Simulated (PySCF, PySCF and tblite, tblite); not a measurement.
# C9H12O: conformers and averaged spectra, part 2 of 2

PySCF and tblite. Atoms count from 0.

## (5) Shieldings, conformer 2: PBE0/6-31G*

Job settings and geometry (Å):

```
{"job": {"xc": "PBE0", "basis": "6-31G*", "kind": "nmr", "pop": false}, "charge": 0, "multiplicity": 1}
C     -2.713024     0.080845    -0.569546
C     -2.184550    -0.519182     0.708310
O     -2.547061    -1.587757     1.128117
C     -1.114901     0.305223     1.400587
C      0.168588     0.163015     0.610703
C      0.786933    -1.004888     0.516960
C      2.046003    -1.229471    -0.257755
C      2.455112    -0.026567    -1.046058
C      1.845880     1.141749    -0.960417
C      0.678065     1.405688    -0.061281
H     -3.132930     1.065464    -0.376087
H     -3.477023    -0.562346    -0.997832
H     -1.894827     0.190518    -1.278514
H     -1.414235     1.351806     1.449733
H     -0.979227    -0.081190     2.412089
H      0.378045    -1.872203     1.017613
H      2.855087    -1.509065     0.429398
H      1.911055    -2.083724    -0.931910
H      3.298272    -0.160571    -1.709870
H      2.179941     1.983708    -1.551836
H     -0.126330     1.876450    -0.639258
H      0.970716     2.134978     0.706006
```

Standard output:

```text
coarse grid: 18304 points
cycle   1  E = -424.7890399029  dE =  1.564e+00  |g| = 8.464e-01  |ddm| = 4.421e+00
cycle   2  E = -424.4446352445  dE =  3.444e-01  |g| = 1.573e+00  |ddm| = 2.478e+00
cycle   3  E = -424.9375096712  dE = -4.929e-01  |g| = 2.228e-01  |ddm| = 1.823e+00
cycle   4  E = -424.9492107883  dE = -1.170e-02  |g| = 5.719e-02  |ddm| = 2.926e-01
cycle   5  E = -424.9498607767  dE = -6.500e-04  |g| = 2.492e-02  |ddm| = 8.023e-02
cycle   6  E = -424.9500056581  dE = -1.449e-04  |g| = 6.948e-03  |ddm| = 2.780e-02
cycle   7  E = -424.9500173944  dE = -1.174e-05  |g| = 2.014e-03  |ddm| = 8.461e-03
cycle   8  E = -424.9500182961  dE = -9.017e-07  |g| = 5.434e-04  |ddm| = 2.593e-03
final grid: 176544 points
cycle   9  E = -424.8629781038  dE = -4.024e-05  |g| = 1.262e-02  |ddm| = 3.420e-02
cycle  10  E = -424.8629158221  dE =  6.228e-05  |g| = 2.176e-02  |ddm| = 3.001e-02
cycle  11  E = -424.8630135526  dE = -9.773e-05  |g| = 3.269e-03  |ddm| = 1.982e-02
cycle  12  E = -424.8630158866  dE = -2.334e-06  |g| = 3.452e-04  |ddm| = 3.301e-03
cycle  13  E = -424.8630159072  dE = -2.059e-08  |g| = 1.897e-04  |ddm| = 5.293e-04
cycle  14  E = -424.8630159160  dE = -8.826e-09  |g| = 5.431e-05  |ddm| = 2.305e-04
cycle  15  E = -424.8630159167  dE = -7.060e-10  |g| = 1.678e-05  |ddm| = 7.554e-05
converged SCF energy = -424.8630159167

GIAO shielding tensors (ppm)
atom      isotropic    diamagn.    paramagn.     s11        s22        s33       span
  0 C      169.168     254.758     -85.590    149.626    158.388    199.492     49.866
  1 C        4.306     245.017    -240.711    -72.200    -29.814    114.934    187.134
  2 O     -259.294     395.822    -655.117   -777.574   -331.214    330.906   1108.481
  3 C      147.187     253.257    -106.070    131.481    146.919    163.159     31.678
  4 C       72.446     250.592    -178.147    -28.287     77.260    168.364    196.651
  5 C       76.490     259.902    -183.411    -20.125     79.693    169.903    190.028
  6 C      167.433     249.905     -82.472    149.500    176.180    176.618     27.117
  7 C       76.285     251.458    -175.173    -24.410     79.449    173.815    198.226
  8 C       76.653     251.712    -175.059    -21.577     82.424    169.113    190.690
  9 C      162.424     252.612     -90.188    145.149    163.813    178.310     33.161
 10 H       30.539      30.317       0.222     27.156     30.671     33.790      6.635
 11 H       30.777      29.967       0.810     27.436     28.924     35.971      8.535
 12 H       30.070      32.518      -2.447     26.281     31.256     32.674      6.393
 13 H       29.752      32.429      -2.677     28.695     29.092     31.468      2.773
 14 H       29.335      31.738      -2.403     26.739     27.947     33.319      6.580
 15 H       26.535      33.936      -7.401     23.462     25.723     30.419      6.957
 16 H       29.554      29.179       0.375     25.594     27.807     35.260      9.666
 17 H       29.705      30.639      -0.934     25.652     28.524     34.938      9.286
 18 H       26.552      27.427      -0.876     24.497     26.724     28.434      3.936
 19 H       26.572      27.914      -1.342     24.398     26.972     28.346      3.948
 20 H       29.540      32.919      -3.379     25.557     29.653     33.409      7.852
 21 H       29.471      30.780      -1.309     25.787     28.429     34.196      8.409
```

Wall time 81 s (1 thread of Intel Xeon at 2.50GHz, shared host); peak memory 0.8 GiB.

In short: HOMO -6.41 eV, LUMO 0.02 eV; dipole 2.76 D.

## (6) Shieldings, conformer 3: PBE0/6-31G*

Job settings and geometry (Å):

```
{"job": {"xc": "PBE0", "basis": "6-31G*", "kind": "nmr", "pop": false}, "charge": 0, "multiplicity": 1}
C      3.052107    -0.260243     0.908690
C      2.109143     0.797393     0.393286
O      1.980765     1.871451     0.920321
C      1.320553     0.403975    -0.846634
C     -0.123309     0.187935    -0.463155
C     -1.066581     1.069650    -0.756697
C     -2.507797     0.906098    -0.390563
C     -2.814951    -0.470493     0.105920
C     -1.881418    -1.353457     0.409375
C     -0.414262    -1.073055     0.301264
H      2.527882    -1.204188     1.037235
H      3.492137     0.051332     1.852429
H      3.843836    -0.411956     0.176602
H      1.380446     1.225754    -1.561633
H      1.736174    -0.500705    -1.292444
H     -0.819400     1.974317    -1.295119
H     -2.772764     1.640094     0.381489
H     -3.135146     1.134514    -1.259603
H     -3.862880    -0.716706     0.207845
H     -2.145878    -2.338937     0.768066
H      0.085009    -1.923504    -0.178310
H      0.005924    -0.989884     1.312734
```

Standard output:

```text
coarse grid: 18304 points
cycle   1  E = -424.7806027624  dE =  1.570e+00  |g| = 8.599e-01  |ddm| = 4.420e+00
cycle   2  E = -424.3996369845  dE =  3.810e-01  |g| = 1.633e+00  |ddm| = 2.575e+00
cycle   3  E = -424.9354001610  dE = -5.358e-01  |g| = 2.202e-01  |ddm| = 1.898e+00
cycle   4  E = -424.9467744285  dE = -1.137e-02  |g| = 6.005e-02  |ddm| = 2.854e-01
cycle   5  E = -424.9474865918  dE = -7.122e-04  |g| = 2.630e-02  |ddm| = 8.179e-02
cycle   6  E = -424.9476491599  dE = -1.626e-04  |g| = 7.150e-03  |ddm| = 2.908e-02
cycle   7  E = -424.9476614362  dE = -1.228e-05  |g| = 2.070e-03  |ddm| = 8.540e-03
cycle   8  E = -424.9476623502  dE = -9.140e-07  |g| = 6.022e-04  |ddm| = 2.584e-03
final grid: 176544 points
cycle   9  E = -424.8616099961  dE = -4.218e-05  |g| = 1.227e-02  |ddm| = 3.643e-02
cycle  10  E = -424.8615547453  dE =  5.525e-05  |g| = 2.077e-02  |ddm| = 2.877e-02
cycle  11  E = -424.8616436934  dE = -8.895e-05  |g| = 3.383e-03  |ddm| = 1.851e-02
cycle  12  E = -424.8616461965  dE = -2.503e-06  |g| = 3.242e-04  |ddm| = 3.496e-03
cycle  13  E = -424.8616462140  dE = -1.745e-08  |g| = 1.862e-04  |ddm| = 5.056e-04
cycle  14  E = -424.8616462223  dE = -8.359e-09  |g| = 5.419e-05  |ddm| = 2.247e-04
cycle  15  E = -424.8616462230  dE = -6.997e-10  |g| = 1.709e-05  |ddm| = 7.540e-05
converged SCF energy = -424.8616462230

GIAO shielding tensors (ppm)
atom      isotropic    diamagn.    paramagn.     s11        s22        s33       span
  0 C      162.791     254.535     -91.745    143.801    146.808    197.763     53.962
  1 C        0.288     244.478    -244.190    -75.188    -38.365    114.417    189.605
  2 O     -279.017     398.266    -677.283   -836.811   -359.414    359.175   1195.986
  3 C      144.184     254.661    -110.477    128.329    146.855    157.368     29.039
  4 C       70.847     250.781    -179.934    -28.741     73.260    168.023    196.764
  5 C       75.895     258.124    -182.229    -13.561     82.322    158.924    172.485
  6 C      167.495     250.018     -82.523    150.578    175.093    176.814     26.235
  7 C       76.228     251.172    -174.944    -24.414     79.267    173.831    198.245
  8 C       76.941     251.826    -174.885    -21.543     83.035    169.330    190.873
  9 C      164.940     253.562     -88.622    147.249    170.432    177.138     29.889
 10 H       30.151      31.577      -1.425     26.912     31.224     32.319      5.407
 11 H       30.596      29.200       1.396     27.656     28.618     35.514      7.859
 12 H       30.238      29.084       1.153     27.600     29.609     33.503      5.903
 13 H       29.513      32.566      -3.052     26.858     29.230     32.452      5.594
 14 H       29.298      33.380      -4.082     27.043     29.161     31.690      4.647
 15 H       26.671      33.377      -6.706     24.097     25.986     29.929      5.832
 16 H       29.563      30.173      -0.610     25.854     27.660     35.175      9.320
 17 H       29.768      29.475       0.294     25.432     28.707     35.166      9.734
 18 H       26.547      27.207      -0.660     24.418     26.769     28.454      4.036
 19 H       26.559      28.052      -1.493     24.109     27.075     28.491      4.382
 20 H       29.840      32.677      -2.836     25.334     30.336     33.851      8.517
 21 H       29.541      33.208      -3.666     25.160     29.695     33.769      8.609
```

Run time: 84 s. Hardware: 1 thread of Intel Xeon at 2.50GHz, shared host; peak memory 0.8 GiB.

This run: HOMO -6.41 eV, LUMO -0.16 eV; dipole 2.44 D.

## (7) Boltzmann average: properties at PBE0/6-31G*

Job settings and geometry (Å):

```
{"job": {"study": "conf", "smiles": "CC(=O)CC1=CCC=CC1", "search": {"seed": 8430, "n_embed": 90, "ff_keep": 18, "window": 3.0, "nmax": 10, "temps": [180, 230, 298.15, 330, 400], "t_ref": 298.15, "order": 0.002}, "level": {"nmr": {"xc": "PBE0", "basis": "6-31G*"}}, "kind": "conf"}, "charge": 0, "multiplicity": 1}
C     -2.613436     0.830536    -0.839797
C     -2.151859    -0.524095    -0.374761
O     -2.279083    -1.526719    -1.030344
C     -1.451350    -0.519796     0.972259
C      0.011690    -0.256315     0.707940
C      0.562921     0.931599     0.908550
C      1.999768     1.240414     0.624753
C      2.662293     0.162189    -0.174246
C      2.116847    -1.022243    -0.382777
C      0.781694    -1.421762     0.161148
H     -3.418826     1.178380    -0.195443
H     -2.970502     0.778404    -1.864792
H     -1.790273     1.537571    -0.767808
H     -1.867610     0.253141     1.616885
H     -1.567417    -1.500072     1.437596
H     -0.023067     1.750862     1.305896
H      2.069211     2.194023     0.088498
H      2.540697     1.380890     1.570163
H      3.632759     0.405881    -0.583798
H      2.631239    -1.772737    -0.966632
H      0.922031    -2.168481     0.953964
H      0.191861    -1.912286    -0.620731
```

Standard output:

```text
conformer  sym    E(xTB)   E(DFT)   G(298.15 K)  weight  dipole/D
    1     C1      0.000    0.000    0.000   0.8286    2.620
    2     C1      1.286    1.362    1.017   0.1490    2.759
    3     C1      1.734    2.415    2.138   0.0225    2.437

mean shielding (ppm) by class
class atoms           180 K      230 K   298.15 K      330 K      400 K
  0 C  0            170.054    169.971    169.805    169.715    169.512
  1 C  1              2.316      2.397      2.496      2.532      2.586
  2 O  2           -273.901    -273.25   -272.378   -272.029   -271.419
  3 C  3            143.563    143.736     143.98    144.084    144.277
  4 C  4             69.504     69.649      69.86     69.952     70.127
  5 C  5              76.42      76.42     76.417     76.414     76.406
  6 C  6            166.946    166.972    167.012     167.03    167.066
  7 C  7             77.317     77.263      77.18     77.142     77.067
  8 C  8             75.687     75.739      75.82     75.858     75.933
  9 C  9            167.388    167.142    166.783    166.627    166.328
 10 H  10,11,12       30.31     30.317     30.327     30.332      30.34
 11 H  13,14         29.392     29.399     29.409     29.414     29.421
 12 H  15            26.574     26.572     26.571     26.571     26.571
 13 H  16,17         29.634     29.634     29.634     29.635     29.635
 14 H  18             26.62     26.616     26.611     26.608     26.603
 15 H  19            26.569     26.569     26.569     26.569     26.569
 16 H  20,21          29.64     29.634     29.626     29.622     29.617
```

The search (ETKDG and KDG, MMFF94s, GFN2-xTB) embedded 90 structures, kept 3 distinct ones after the force field and 3 after xTB; 3 were carried on (window 3.0 kcal/mol at the search's own energies). Energies: PBE0/6-31G* with D3(BJ).

Conformer by conformer (298 K):

| no. | group | mirror pair | ΔE xTB | ΔE DFT | ΔG | weight (%) | μ (D) | O2–C1–C3–C4 (°) | C1–C3–C4–C9 (°) | A, B, C (GHz) |
| --- | --- | --- | --- | --- | --- | --- | --- | --- | --- | --- |
| 1 | C1 | yes | 0.00 | 0.00 | 0.00 | 82.9 | 2.62 | 90 | -76 | 2.52, 0.87, 0.76 |
| 2 | C1 | yes | 1.29 | 1.36 | 1.02 | 14.9 | 2.76 | 104 | 114 | 2.60, 0.84, 0.75 |
| 3 | C1 | yes | 1.73 | 2.42 | 2.14 | 2.2 | 2.44 | -71 | -74 | 2.78, 0.81, 0.71 |

Energies in kcal/mol. ΔG holds xTB vibrations and rotation, symmetry numbers and mirror pairs.

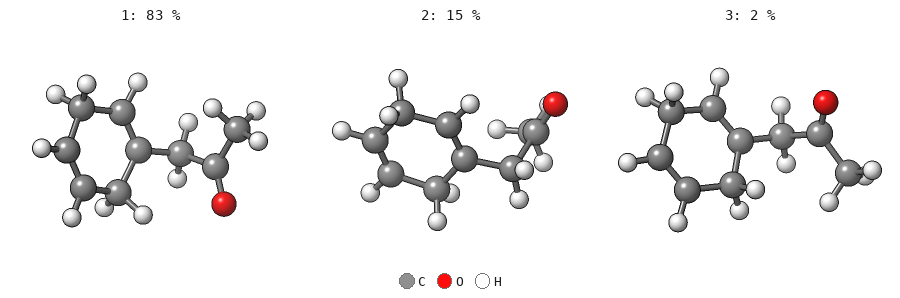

Conformers, most populated first.

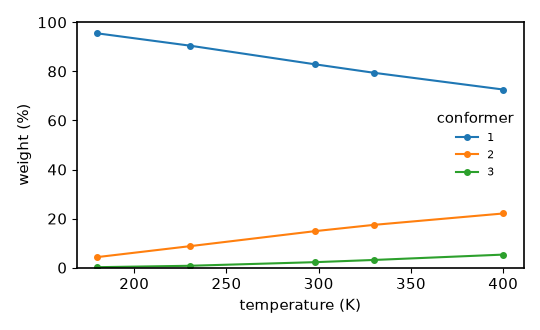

Weights against temperature.

Other ways of weighting, at the same temperature:

| scheme | 1 | 2 | 3 | mean μ (D) |
| --- | --- | --- | --- | --- |
| DFT free energy | 83 | 15 | 2 | 2.64 |
| DFT energy, symmetry counted | 89 | 9 | 2 | 2.63 |
| DFT energy alone | 89 | 9 | 2 | 2.63 |
| xTB energy, symmetry counted | 86 | 10 | 5 | 2.62 |
| xTB free energy | 78 | 16 | 7 | 2.63 |
| lowest conformer only | 100 | 0 | 0 | 2.62 |
| equal weights | 33 | 33 | 33 | 2.60 |
| conformers found from three starts alone | 85 | 15 | 0 | 2.64 |

Shifts against references run at the same level (1H TMS 32.41, 13C TMS 196.4, 17O H2O 326.0 ppm of shielding), by class of atoms, at 298 K:

| atoms | environment | no. 1 | no. 2 | no. 3 | average |
| --- | --- | --- | --- | --- | --- |
| C1 | ketone carbonyl carbon | 194.2 | 192.1 | 196.1 | 193.9 |
| C4 | fully substituted alkene carbon | 127.0 | 123.9 | 125.5 | 126.5 |
| C8 | alkene CH | 120.7 | 119.7 | 119.4 | 120.6 |
| C5 | alkene CH | 120.0 | 119.9 | 120.5 | 120.0 |
| C7 | alkene CH | 119.0 | 120.1 | 120.2 | 119.2 |
| C3 | sp3 CH2 α to a carbonyl | 53.0 | 49.2 | 52.2 | 52.4 |
| C9 | allylic sp3 CH2 | 28.8 | 34.0 | 31.4 | 29.6 |
| C6 | allylic sp3 CH2 | 29.5 | 29.0 | 28.9 | 29.4 |
| C0 | methyl carbon α to a carbonyl | 26.3 | 27.2 | 33.6 | 26.6 |
| H19 | hydrogen on an alkene CH | 5.84 | 5.84 | 5.85 | 5.84 |
| H15 | hydrogen on an alkene CH | 5.84 | 5.88 | 5.74 | 5.84 |
| H18 | hydrogen on an alkene CH | 5.79 | 5.86 | 5.86 | 5.80 |
| H13, H14 | hydrogen on an sp3 CH2 α to a carbonyl | 3.03 | 2.87 | 3.01 | 3.00 |
| H20, H21 | hydrogen on an allylic sp3 CH2 | 2.77 | 2.91 | 2.72 | 2.79 |
| H16, H17 | hydrogen on an allylic sp3 CH2 | 2.78 | 2.78 | 2.75 | 2.78 |
| H10, H11, H12 | hydrogen on a methyl carbon α to a carbonyl | 2.11 | 1.95 | 2.08 | 2.08 |
| O2 | ketone oxygen | 600.5 | 585.2 | 605.0 | 598.3 |

Effective distances for nuclear Overhauser effects, ⟨r⁻⁶⟩^(−1/6) over all pairs of two classes (Å): H18···H19 2.43; H15···H16 2.53; H16···H18 2.53; H19···H20 2.53; H13···H15 2.68; H13···H20 2.92; H10···H13 3.06; H10···H15 3.27.

## (8) Results

What follows sums up all 2 parts.

| quantity | value |
| --- | --- |
| conformers | 3; the first in weight is no. 1 (C1), 83 % at 298 K |
| root-mean-square dipole | 2.64 D |
| averaged 13C shifts (PBE0/6-31G*) | 193.9, 126.5, 120.6, 120.0, 119.2, 52.4, 29.6, 29.4, 26.6 ppm |
| averaged 1H shifts (PBE0/6-31G*) | 5.84, 5.84, 5.80, 3.00, 2.79, 2.78, 2.08 ppm |

**Reading.** Conformer 1 leads with 83 % at 298 K, and its share goes from 95 % at 180 K to 73 % at 400 K. Among conformers over 5 %, C9 differs by 5.2 ppm, while the average moves by 1.1 ppm from 180 to 400 K.
